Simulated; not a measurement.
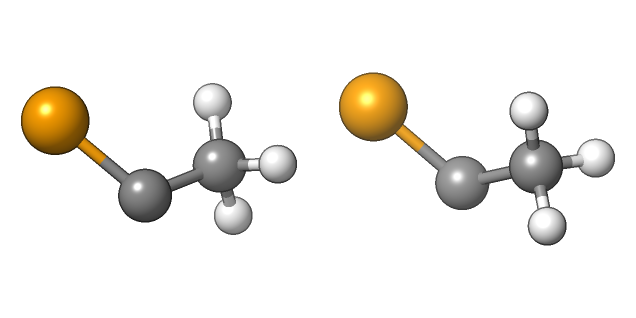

The same structure drawn twice, from different directions. Colours: carbon grey, selenium orange, hydrogen white.

State: charge −1, singlet. The geometry was computed by an optimisation with PBE0-D4/def2-TZVPD. No frequency run is at hand to confirm it as a minimum.

Identify the structure.

The species is C2H3Se(-). The point group is Cs. Coordination: 1 C tetrahedral; 1 C bent.

Timing: the PBE0-D4/def2-TZVPD run behind this (6 atoms in its input) took 20 s of wall time on 2 threads of Intel Xeon Platinum 8259CL. The host was shared, and the program was a development build.
